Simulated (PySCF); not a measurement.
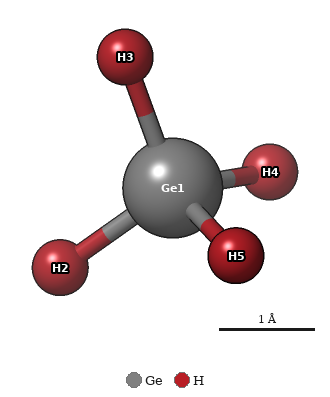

*The input geometry (ball-and-stick view, seen at a tilt; atoms are numbered from 1 in the order of the input). Sticks mark near contacts.*

Bond lengths as drawn: Ge–H 1.53 Å.

# Frequency calculation, with input and output: GeH4

The run: frequency calculation of GeH4. Method and program: RKS PBE0-D4/def2-TZVP, density fitting (PySCF 2.14.0).

The geometry comes from this level: PBE0-D4/def2-TZVP.

**The program's output**
```
Vibrations: 820.70 820.84 820.99 923.69 923.69 2167.58 2172.74 2173.48 2174.17 cm⁻¹, zero-point energy 0.805765 eV
Total energy -56575.730662 eV, <S^2> 0.0000
```

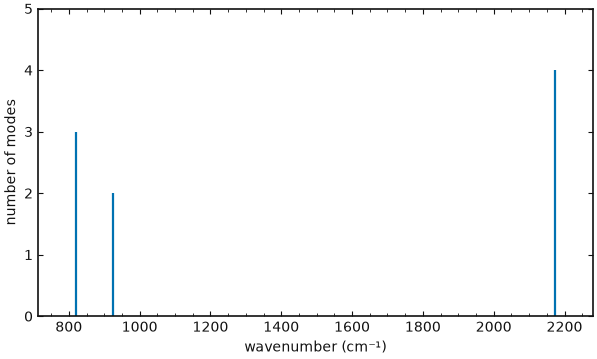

*Harmonic vibrational wavenumbers from the force constants; neighbouring modes closer than 6 cm⁻¹ are counted in one stick.*

9 modes from 821 to 2174 cm⁻¹, none imaginary.

This output came from the following input.

**The input**
```python
import json, numpy as np
from pyscf import gto, scf, dft, mp, cc
EV, BOHR = 27.211386245988, 0.529177210903
mol = gto.M(atom="""
Ge -1.319705 0.924960 -1.370928
H 0.013676 1.558545 -0.952070
H -1.289698 0.616397 -2.873615
H -2.465728 1.900147 -1.071723
H -1.536789 -0.375683 -0.585945
""", basis="def2-tzvp", charge=0, spin=0, max_memory=7225, verbose=0)
def mean_field(mol, dm=None):
    mf = dft.RKS(mol, xc="pbe0").density_fit()
    mf.conv_tol = 1e-9; mf.grids.level = 4
    mf.kernel(dm0=dm)
    if not mf.converged: mf = mf.newton().run(mf.mo_coeff, mf.mo_occ)
    assert mf.converged
    return mf
def d4(mol):
    from pyscf.dispersion.dftd4 import DFTD4Dispersion
    real = gto.M(atom=[(mol.atom_pure_symbol(i), mol.atom_coord(i)) for i in range(5)], unit='B', charge=mol.charge, spin=None, basis='def2-svp', verbose=0)
    r = DFTD4Dispersion(real, xc="pbe0", atm=True).get_dispersion(grad=True); return r["energy"], r["gradient"]
def energy_and_gradient(mol, dm=None):
    mf = mean_field(mol, dm); e, g = d4(mol)
    return mf, (mf.e_tot + e) * EV, (mf.nuc_grad_method().kernel()[:5] + g) * EV / BOHR
out = {}
from pyscf.hessian import thermo
mf = mean_field(mol); n = mol.natm; h = mf.Hessian().kernel(); x0 = mol.atom_coords()
for i in range(n):
    for a in range(3):
        g = []
        for s in (1, -1):
            x = x0.copy(); x[i, a] += s * 0.005; g.append(d4(mol.set_geom_(x, unit='B', inplace=False))[1])
        h[i, :, a, :] += (g[0] - g[1]) / 0.01
for i in range(n): h[i, i] -= h[i].sum(0)  # translational sum rule: the analytic Hessian lacks the grid's response
w = thermo.harmonic_analysis(mol, h, imaginary_freq=False)['freq_wavenumber']; r = w[w > 0] * 1.239842e-4; T = [298.15, 498.15, 698.15, 898.15]
print("Vibrations: " + " ".join(f"{a:.2f}" for a in w) + f" cm⁻¹, zero-point energy {r.sum() / 2:.6f} eV")
A = [r.sum() / 2 + 8.617333e-5 * t * np.log(1 - np.exp(-r / 8.617333e-5 / t)).sum() for t in T]
out.update(energy=(mf.e_tot + d4(mol)[0]) * EV, converged=True, hessian=(h.transpose(0, 2, 1, 3).reshape(3 * n, -1) * EV / BOHR**2).round(5).tolist(), temperatures=T, free_energy=A)
out['s2'] = mf.spin_square()[0]; out['nelec'] = mol.nelec
print(f"Total energy {out['energy']:.6f} eV, <S^2> {out['s2']:.4f}")
json.dump(out, open("out.json", "w"), default=float)
```

Run as:
```bash
OMP_NUM_THREADS=4 python run.py
```

**Key numbers**

```json
{"quantity": "outcome", "value": "converged"}
{"quantity": "total energy", "value": "−56575.7307 eV"}
{"quantity": "hardware", "value": "4 threads of Oxide Virtual Turin-like, 27 GiB of memory available, shared host"}
{"quantity": "wall time", "value": "16 s (CPU time 54 s)"}
{"quantity": "peak memory", "value": "1 GiB"}
```
